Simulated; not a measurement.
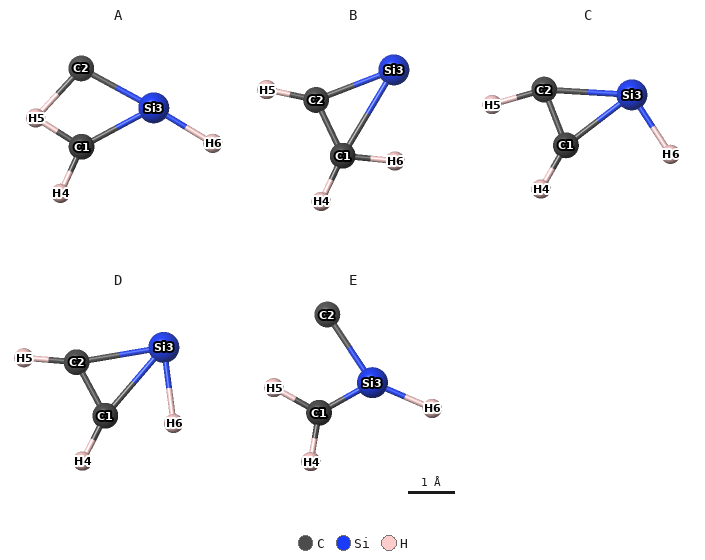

5 geometries from one relaxation of C$_{2}$H$_{3}$Si (charge +1), in shuffled order. The picture is a ball-and-stick view, seen at a tilt.

It is one of the separated reactants of a reaction.

All numbers below come from RKS PBE-D4/def2-SVP. Settings: force threshold 0.03 eV/Å; at most 250 steps.

Put them in the order of the run, from the start to the converged end.

E, A, C, D, B. They are steps 0, 4, 8, 11, 19, at +10.940 eV, +4.913 eV, +3.434 eV, +1.178 eV relative to the last. Over 18 accepted moves (19 points after the start) the energy falls by 10.940 eV. The largest force component goes from 22 to 0.0074 eV/Å. The line search rejected the trial step at point 14 of the run. The atom that moves furthest after the best rigid fit is Si3 (1.15 Å). Largest moves by element: Si 1.15 Å, C 1.14 Å, H 0.90 Å. Among the contacts that change: C1–H6 2.470 → 1.147 Å, C1–H5 1.129 → 2.202 Å, C2–H5 1.988 → 1.099 Å, C1–Si3 1.341 → 2.196 Å. New bonds form: C1–C2 (2.17 → 1.36 Å), C1–H6 (2.47 → 1.15 Å), C2–H5 (1.99 → 1.10 Å). Bonds break: C1–H5 (1.13 → 2.20 Å), Si3–H6 (1.42 → 2.00 Å). Bond angles that change, for instance: C1–Si3–C2 86.4° → 38.0°, Si3–C1–H4 129.2° → 174.5°. The run took 16 s on 2 threads of Arm Neoverse V1, with other jobs on the host.
